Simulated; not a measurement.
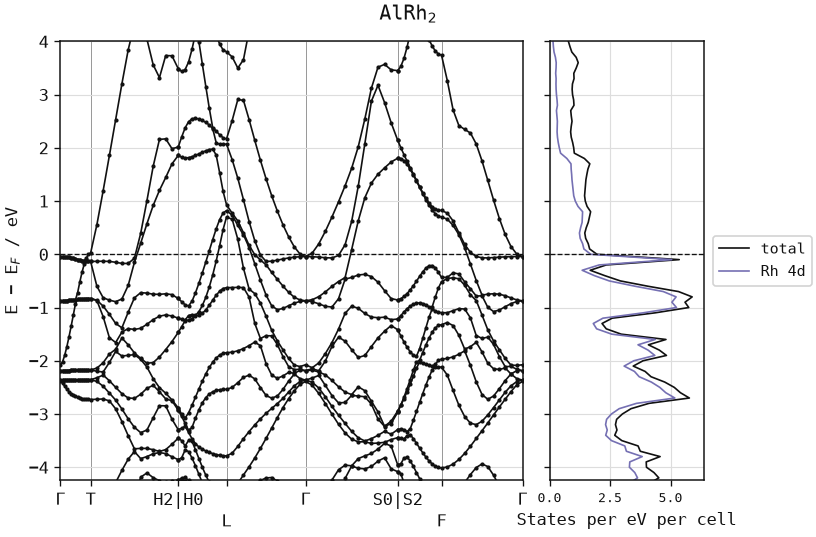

Band structure and density of states. Energies are counted from the Fermi level. The partial curves are projected on Löwdin-orthogonalised atomic shells.

**What lattice type does the k path imply?**

A rhombohedral lattice: the path Γ–T–H2|H0–L–Γ–S0|S2–F–Γ runs through the special points of its Brillouin zone.

The input:

```
crystal:
  lattice:
    - [1.3937119152, 0.8046599494, 6.2517324954]
    - [-1.3937119152, 0.8046599494, 6.2517324954]
    - [0.0, -1.6093198988, 6.2517324954]
  atoms:
    - { symbol: Al, position: [0.0, 0.0, 0.0] }
    - { symbol: Rh, position: [0.228086389, 0.228086389, 0.228086389] }
    - { symbol: Rh, position: [0.771913611, 0.771913611, 0.771913611] }
basis:
  ecutwfc: 420
kpoints:
  mp_grid: { grid: [18, 18, 18] }
  band_path:
    path:
      - [[0.0, 0.0, 0.0], [0.5, 0.5, 0.5], [0.82228917, 0.17771083, 0.5]]
      - [[0.5, -0.17771083, 0.17771083], [0.5, 0.0, 0.0], [0.0, 0.0, 0.0], [0.33885541, -0.33885541, 0.0]]
      - [[0.66114459, 0.0, 0.33885541], [0.5, 0.0, 0.5], [0.0, 0.0, 0.0]]
    npoints: 14
hamiltonian:
  xc: pbe
scf:
  occupations: { method: gaussian, width: 0.1 }
  n_extra_bands: 7
output:
  forces: true
  stress: true
  eigenvalues: true
  populations: true
  dos: { projected: true, de: 0.02, nscf_kmesh: { grid: [22, 22, 22] } }
  bader: true
  write_density: true
  write_potential: true
  elf: true
  volumetric_format: npy
checkpoint:
  read: start.run
  write: ck
  compress: false
  write_wavefunctions: false
  write_every: 100000
```

Run as:
```bash
dft run input.yaml --threads 1 --pin off --max-ram 2560MiB --backend cpu --events-out ev --progress --plain --runs-dir out
```

**Is there a gap at the Fermi level?**

A metal: 5 bands cross the Fermi level along this path.

**What is the density of states at the Fermi level?**

The density of states at the Fermi level isn't well fixed here: it changes fast, and within 0.3 eV it runs from 1.5 to 5.4 per eV and cell.

The structure is an invented one, so it need not be a known or stable phase.

Timing: the PBE single point behind this (3 atoms in its input) took 1.7 min of wall time on one thread of Arm Neoverse V1, with a peak memory of 0.91 GiB. The host was shared with other jobs. The program was a development build.
